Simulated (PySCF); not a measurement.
## Electronic structure of H$_{3}$O$_{2}$P in real space

```xyz
6

O    -0.4447    1.2134   -0.8465
P    -0.4004   -0.0016   -0.0425
O     1.0976   -0.3853    0.3603
H    -1.0505    0.0463    1.1791
H    -0.8676   -1.1562   -0.6476
H     1.6687    0.2853   -0.0244
```

Geometry: GFN2-xTB.

Theory: wB97X-D/def2-SVPD, SCF density, gas phase (PySCF).

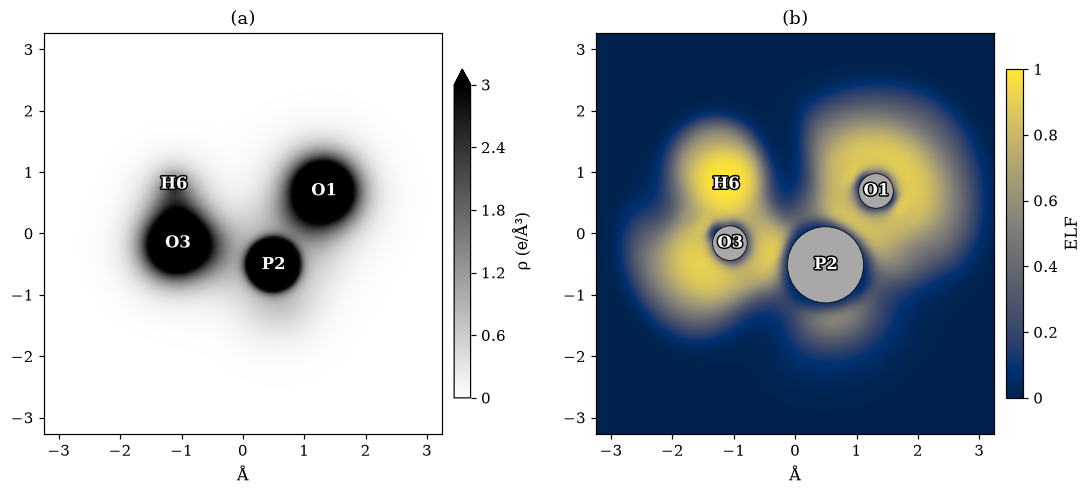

Figure 1. (a) electron density; (b) ELF on the plane of atoms P2, O3 and H6. Grey discs cover the atomic cores in the ELF map.

### Read the bonding off the picture.

Atoms in the plane: O, P and H. P–O (1.46 Å): ρ at the midpoint is about 1.9 e/Å³; the ELF peaks at about 0.85 between the atoms, as expected for a polar covalent bond. O–H (0.96 Å): the density is about 3.7 e/Å³ at the midpoint; the ELF climbs to about 1 towards the hydrogen, as it does in any bond to H; a covalent bond by its length. P–O (1.60 Å): the density is about 1.5 e/Å³ at the midpoint; the ELF peaks at about 0.90 between the atoms; a polar covalent bond. The ELF also peaks beside O3 and O1, away from the bonds: lone-pair regions.

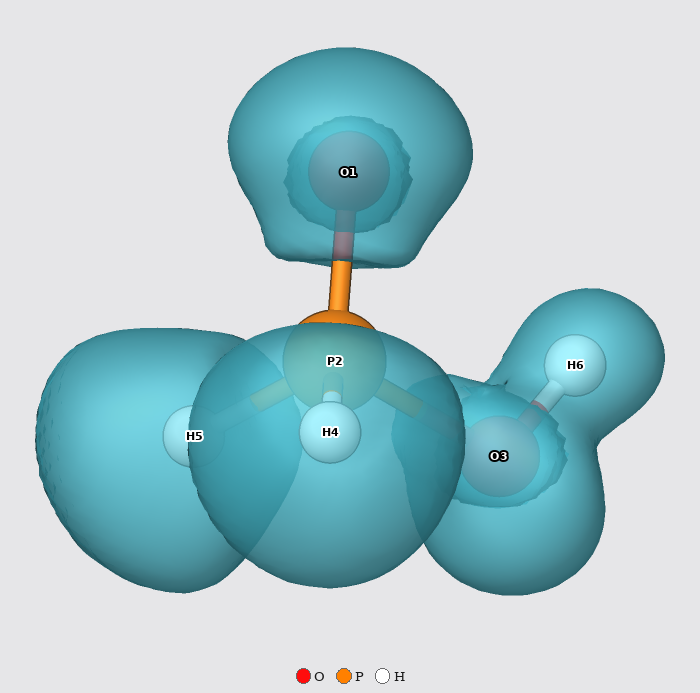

Figure 2. Isosurface of the ELF at 0.75 (cyan), seen at a tilt. Core shells and regions of very low density are left out.

### Describe the localisation domains.

The surface consists of two regions around hydrogen nuclei, one region on O in which the atom's valence shell and bonds are merged and one joined region spread over several atoms (H, O), in which their bonds and any lone pairs are merged.

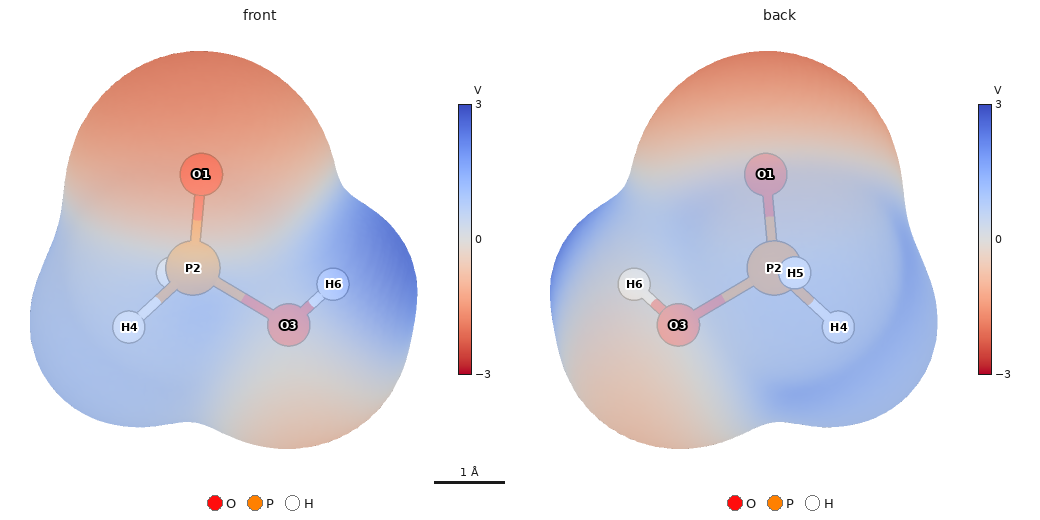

Figure 3. The molecular electrostatic potential painted on the density surface at 0.001 e/bohr³, seen from the front and from behind; the colour scale runs from red (negative) to blue (positive).

### Where is the surface potential most negative and most positive?

The most negative region (about −1.8 V) lies over O1, the most positive (about +2.3 V) over H6. O1 is a likely acceptor of a hydrogen bond.

Timing: the TDDFT wB97X-D/def2-SVPD run behind this (6 atoms in its input) needed 5.2 s on one thread of Arm Neoverse V1, with a peak memory of 0.39 GiB. The host was shared with other jobs.
